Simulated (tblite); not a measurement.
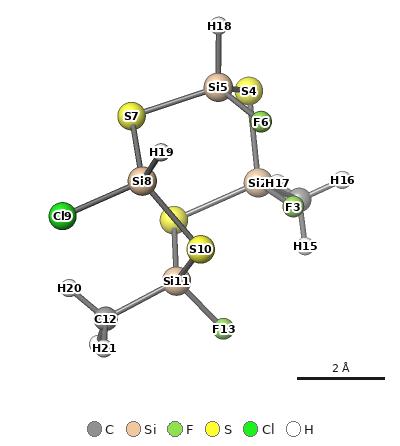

Figure 1. The structure as given in the input (ball-and-stick view, seen at a tilt; atoms are numbered from 1 in the order of the input). Bond lengths as drawn: Cl–Si 2.05 Å, C–H 1.08 to 1.10 Å, C–Si 1.83 to 1.85 Å, F–Si 1.59 to 1.60 Å, H–Si 1.47 Å and S–Si 2.11 to 2.13 Å.

# Geometry relaxation of C₂H₈ClF₃S₄Si₄ (part 1 of 2)

C₂H₈ClF₃S₄Si₄, computed with GFN2-xTB geometry optimisation, gas phase (tblite 0.8.0).

## Log
```
step      E/eV     max force
  0   -1290.37463    1.819
  1   -1290.51903    1.067
  2   -1290.57740    0.433
  3   -1290.59525    0.403
  4   -1290.62516    0.404
  5   -1290.64487    0.347
  6   -1290.66728    0.394
  7   -1290.68448    0.313
  8   -1290.69732    0.329
  9   -1290.70435    0.264
 10   -1290.70950    0.152
 11   -1290.71396    0.177
 12   -1290.71924    0.290
 13   -1290.72560    0.292
 14   -1290.73037    0.164
 15   -1290.73280    0.095
 16   -1290.73446    0.112
 17   -1290.73618    0.171
 18   -1290.73810    0.169
 19   -1290.73979    0.102
 20   -1290.74106    0.093
 21   -1290.74224    0.089
 22   -1290.74368    0.128
 23   -1290.74515    0.116
 24   -1290.74622    0.063
 25   -1290.74698    0.062
 26   -1290.74773    0.083
 27   -1290.74863    0.081
 28   -1290.74954    0.078
 29   -1290.75026    0.062
 30   -1290.75077    0.058
 31   -1290.75118    0.067
 32   -1290.75153    0.048
 33   -1290.75183    0.039
 34   -1290.75183    0.039
 35   -1290.75196    0.031
 36   -1290.75237    0.036
 37   -1290.75247    0.034
 38   -1290.75276    0.035
 39   -1290.75291    0.033
 40   -1290.75310    0.031
 41   -1290.75323    0.028
 42   -1290.75334    0.022
 43   -1290.75343    0.028
 44   -1290.75355    0.029
 45   -1290.75368    0.029
 46   -1290.75379    0.021
 47   -1290.75387    0.017
 48   -1290.75395    0.021
 49   -1290.75403    0.021
 50   -1290.75412    0.018
 51   -1290.75419    0.018
 52   -1290.75426    0.025
 53   -1290.75433    0.033
 54   -1290.75442    0.030
 55   -1290.75451    0.023
 56   -1290.75457    0.014
 57   -1290.75462    0.019
 58   -1290.75467    0.023
 59   -1290.75473    0.021
 60   -1290.75479    0.019
 61   -1290.75485    0.027
 62   -1290.75491    0.025
 63   -1290.75496    0.018
 64   -1290.75499    0.019
 65   -1290.75502    0.013
 66   -1290.75505    0.019
 67   -1290.75510    0.021
 68   -1290.75515    0.024
 69   -1290.75520    0.019
 70   -1290.75523    0.008
 71   -1290.75524    0.009
 72   -1290.75525    0.009
 73   -1290.75526    0.011
 74   -1290.75528    0.008
 75   -1290.75529    0.012
 76   -1290.75531    0.013
 77   -1290.75533    0.013
 78   -1290.75534    0.011
 79   -1290.75536    0.009
 80   -1290.75537    0.009
 81   -1290.75538    0.008
 82   -1290.75539    0.007
 83   -1290.75540    0.006
 84   -1290.75540    0.009
 85   -1290.75542    0.009
 86   -1290.75543    0.012
 87   -1290.75544    0.008
 88   -1290.75545    0.006
 89   -1290.75545    0.006
 90   -1290.75546    0.010
 91   -1290.75547    0.014
 92   -1290.75549    0.012
 93   -1290.75550    0.008
 94   -1290.75550    0.005
 95   -1290.75551    0.006
 96   -1290.75551    0.007
 97   -1290.75552    0.007
 98   -1290.75553    0.007
 99   -1290.75553    0.005
100   -1290.75554    0.006
101   -1290.75554    0.006
102   -1290.75555    0.005
103   -1290.75555    0.005
104   -1290.75555    0.003
```

## Trajectory as extended XYZ (Å, eV, eV/Å), 12 frames, from step=0 to step=104
```
22
Properties=species:S:1:pos:R:3:forces:R:3 step=0 energy=-1290.37463
C    -3.4278    0.3893   -1.3277   -1.5860   0.0660  -0.2490
Si   -1.7384    0.7325   -0.7108   -0.0200  -0.0170   0.5700
F    -0.7525    0.8508   -1.9527    0.3860   0.0670  -0.4680
S    -1.7524    2.5723    0.3664    0.0200   0.3810  -0.0390
Si    0.3470    2.8442    0.5255   -0.2830   1.4440   0.3450
F     1.0432    2.7474   -0.9112    0.0820   0.0160  -0.0120
S     1.1675    1.5099    1.9348   -0.1550  -0.1960   0.6570
Si    2.6293    0.6128    0.7108    1.7450  -0.2410   0.4550
Cl    3.7096   -0.7127    1.8405   -0.3970   0.3480  -0.2040
S     1.9690   -0.3701   -1.0368    0.3850   0.3070  -0.8970
Si    0.4393   -1.6815   -0.4136   -0.0900  -0.3850   0.1530
C     1.1312   -3.0644    0.5988    0.4370  -0.5830   0.9040
F    -0.1863   -2.3441   -1.7232   -0.1280   0.0130  -0.5480
S    -1.1795   -0.8221    0.6353   -0.2150  -0.0210   0.4030
H    -3.4778   -0.5411   -1.8812    0.0250  -0.0710  -0.0160
H    -3.7760    1.1859   -1.9904    0.0680  -0.1420   0.0910
H    -4.1610    0.3268   -0.5069    0.3820  -0.0050  -0.3310
H     0.5757    4.2070    1.0385   -0.1000  -0.5860  -0.3580
H     3.5896    1.6626    0.3246   -0.4040  -0.3480  -0.1000
H     1.4227   -2.7334    1.6083   -0.1230  -0.1690  -0.4160
H     2.0178   -3.4902    0.1291   -0.1080   0.0520   0.0470
H     0.3996   -3.8624    0.7146    0.0780   0.0670   0.0130
22
Properties=species:S:1:pos:R:3:forces:R:3 step=9 energy=-1290.70435
C    -3.5092    0.3909   -1.3599   -0.0230  -0.0200   0.0290
Si   -1.7971    0.7324   -0.6806   -0.0430   0.0190  -0.0720
F    -0.7796    0.8508   -1.9248   -0.0190  -0.0110  -0.0030
S    -1.7670    2.6547    0.3041    0.0480   0.0280   0.0480
Si    0.3257    2.9338    0.6053   -0.0080  -0.0440  -0.0640
F     1.0482    2.7838   -0.8227    0.0600   0.0610   0.0250
S     1.2081    1.4784    1.9168   -0.0230   0.0770   0.0670
Si    2.7572    0.5720    0.7123    0.0910  -0.0380   0.0810
Cl    3.6974   -0.7492    1.9045   -0.1200   0.1850  -0.1450
S     2.0107   -0.3482   -1.0838    0.0650  -0.1060  -0.0160
Si    0.4788   -1.7150   -0.4255    0.0330  -0.0900   0.0760
C     1.1551   -3.1169    0.6338    0.0210  -0.0440  -0.0130
F    -0.1684   -2.2813   -1.7879    0.0940   0.0420   0.0050
S    -1.1629   -0.8344    0.6470   -0.0190   0.0300   0.0010
H    -3.5249   -0.5475   -1.9038    0.0030  -0.0050  -0.0250
H    -3.8393    1.1818   -2.0234   -0.0060   0.0160  -0.0010
H    -4.2094    0.3158   -0.5386   -0.1620  -0.0060   0.0140
H     0.5864    4.2850    1.0144   -0.0380   0.0100   0.0680
H     3.5868    1.6601    0.2361    0.0550  -0.1270  -0.0310
H     1.4325   -2.7784    1.6265    0.0020   0.0510   0.0040
H     2.0381   -3.5416    0.1675    0.0190  -0.0400   0.0000
H     0.4224   -3.9078    0.7553   -0.0310   0.0120  -0.0490
22
Properties=species:S:1:pos:R:3:forces:R:3 step=18 energy=-1290.73810
C    -3.5540    0.3920   -1.3570    0.0360  -0.0060   0.0020
Si   -1.8347    0.7368   -0.6801   -0.0030  -0.0280  -0.0290
F    -0.8129    0.8462   -1.9231   -0.0430  -0.0040   0.0030
S    -1.7595    2.6649    0.2987    0.0180  -0.0010   0.0070
Si    0.3309    2.9537    0.6073   -0.0040  -0.0620  -0.0240
F     1.0982    2.8331   -0.7996    0.0060   0.0340   0.0020
S     1.2326    1.5147    1.9236    0.0150   0.0420  -0.0520
Si    2.7563    0.5869    0.7006    0.1360  -0.0760   0.0650
Cl    3.6778   -0.7207    1.9132   -0.0520   0.0900  -0.0370
S     2.0598   -0.3988   -1.0788   -0.0260   0.0220   0.0120
Si    0.5011   -1.7259   -0.4122    0.0440  -0.0360  -0.0250
C     1.1633   -3.1408    0.6404   -0.0190   0.0010  -0.0070
F    -0.1085   -2.2548   -1.8054    0.0010  -0.0320   0.0130
S    -1.1546   -0.8250    0.6351    0.0070  -0.0200  -0.0010
H    -3.5475   -0.5424   -1.9093   -0.0100  -0.0040  -0.0300
H    -3.8688    1.1846   -2.0269   -0.0090   0.0160  -0.0130
H    -4.2895    0.3061   -0.5661   -0.0050   0.0180   0.0460
H     0.5548    4.2973    1.0572   -0.0320   0.0440   0.0490
H     3.6409    1.6079    0.1818   -0.0060  -0.0190   0.0130
H     1.4363   -2.7940    1.6315   -0.0080  -0.0020   0.0350
H     2.0475   -3.5799    0.1881   -0.0150   0.0230  -0.0320
H     0.4201   -3.9226    0.7537   -0.0300   0.0000   0.0000
22
Properties=species:S:1:pos:R:3:forces:R:3 step=28 energy=-1290.74954
C    -3.5719    0.3921   -1.3541    0.0080   0.0080  -0.0100
Si   -1.8457    0.7187   -0.6862    0.0080  -0.0100  -0.0290
F    -0.8496    0.8351   -1.9480    0.0230  -0.0150  -0.0130
S    -1.7505    2.6445    0.2942    0.0000   0.0020  -0.0160
Si    0.3349    2.9690    0.5924    0.0150  -0.0440   0.0370
F     1.1262    2.9041   -0.8043   -0.0270   0.0290   0.0130
S     1.2784    1.5490    1.9002   -0.0070   0.0190  -0.0330
Si    2.7979    0.5864    0.6998    0.0240  -0.0250   0.0230
Cl    3.6796   -0.6998    1.9582   -0.0230   0.0400  -0.0630
S     2.0665   -0.3961   -1.0733    0.0100   0.0150   0.0360
Si    0.5158   -1.7348   -0.4133    0.0340   0.0280  -0.0430
C     1.1545   -3.1510    0.6453   -0.0060  -0.0010  -0.0080
F    -0.0752   -2.2881   -1.8044   -0.0050  -0.0050  -0.0100
S    -1.1474   -0.8400    0.6203   -0.0420   0.0050   0.0290
H    -3.5799   -0.5337   -1.9214   -0.0120  -0.0160   0.0210
H    -3.8787    1.1934   -2.0178   -0.0090   0.0350   0.0020
H    -4.3057    0.3131   -0.5601    0.0080  -0.0100   0.0160
H     0.4919    4.2985    1.1114   -0.0060   0.0300  -0.0060
H     3.6930    1.5875    0.1598   -0.0030  -0.0330   0.0160
H     1.4242   -2.8141    1.6405    0.0110  -0.0050   0.0190
H     2.0330   -3.5930    0.1863    0.0120  -0.0260   0.0160
H     0.3983   -3.9216    0.7474   -0.0110  -0.0210   0.0040
22
Properties=species:S:1:pos:R:3:forces:R:3 step=37 energy=-1290.75247
C    -3.5754    0.3943   -1.3535   -0.0010   0.0040  -0.0010
Si   -1.8431    0.7120   -0.6975    0.0070  -0.0050  -0.0070
F    -0.8471    0.8223   -1.9597    0.0170  -0.0120  -0.0100
S    -1.7485    2.6377    0.2837   -0.0110  -0.0010  -0.0110
Si    0.3322    2.9746    0.5971    0.0080  -0.0050   0.0150
F     1.1216    2.9353   -0.8013   -0.0040   0.0050   0.0040
S     1.2889    1.5573    1.8965   -0.0050   0.0150  -0.0190
Si    2.8078    0.5878    0.7007   -0.0120  -0.0030  -0.0030
Cl    3.6831   -0.6970    1.9598   -0.0050   0.0040  -0.0280
S     2.0686   -0.3922   -1.0700    0.0060   0.0050   0.0220
Si    0.5208   -1.7362   -0.4138    0.0230   0.0140  -0.0210
C     1.1524   -3.1557    0.6461   -0.0020  -0.0050   0.0050
F    -0.0659   -2.2939   -1.8050   -0.0010   0.0030  -0.0110
S    -1.1511   -0.8454    0.6141   -0.0100  -0.0010   0.0080
H    -3.5949   -0.5318   -1.9202   -0.0050   0.0010   0.0020
H    -3.8843    1.2010   -2.0105   -0.0080   0.0060   0.0040
H    -4.3021    0.3153   -0.5525    0.0140   0.0040   0.0130
H     0.4723    4.3053    1.1205   -0.0050   0.0050   0.0030
H     3.7123    1.5775    0.1575   -0.0040  -0.0110   0.0100
H     1.4210   -2.8207    1.6424    0.0030  -0.0040   0.0140
H     2.0302   -3.6061    0.1934    0.0050  -0.0070   0.0010
H     0.3909   -3.9219    0.7453   -0.0090  -0.0120   0.0080
22
Properties=species:S:1:pos:R:3:forces:R:3 step=47 energy=-1290.75387
C    -3.5724    0.3975   -1.3509   -0.0040  -0.0040   0.0050
Si   -1.8332    0.7070   -0.7099   -0.0010   0.0000  -0.0010
F    -0.8307    0.8061   -1.9678   -0.0060   0.0020  -0.0050
S    -1.7511    2.6357    0.2681    0.0060   0.0010  -0.0070
Si    0.3252    2.9813    0.5993    0.0060  -0.0030   0.0000
F     1.1178    2.9449   -0.7974    0.0050   0.0080   0.0010
S     1.2842    1.5637    1.8969    0.0070  -0.0050  -0.0110
Si    2.8009    0.5912    0.7004    0.0070  -0.0040   0.0000
Cl    3.6822   -0.7057    1.9422   -0.0120   0.0090   0.0010
S     2.0700   -0.3914   -1.0709    0.0050   0.0140   0.0090
Si    0.5260   -1.7381   -0.4155    0.0070  -0.0140  -0.0010
C     1.1507   -3.1597    0.6484    0.0020  -0.0070   0.0080
F    -0.0578   -2.2884   -1.8110   -0.0010  -0.0100  -0.0010
S    -1.1505   -0.8473    0.6091    0.0120  -0.0090  -0.0010
H    -3.6060   -0.5285   -1.9167    0.0010   0.0040  -0.0100
H    -3.8900    1.2071   -2.0003    0.0010  -0.0030   0.0040
H    -4.2852    0.3195   -0.5374    0.0000   0.0070   0.0110
H     0.4620    4.3115    1.1258   -0.0100  -0.0050   0.0020
H     3.7127    1.5779    0.1646   -0.0090   0.0010   0.0020
H     1.4191   -2.8245    1.6450   -0.0040   0.0060   0.0070
H     2.0284   -3.6161    0.2011   -0.0010   0.0060  -0.0120
H     0.3873   -3.9243    0.7496   -0.0120   0.0040  -0.0030
```

Cost: the GFN2-xTB geometry optimisation behind this (22 atoms in its input) needed 3 s on one thread of Arm Neoverse V1. The host was shared with other jobs, which can slow a run.
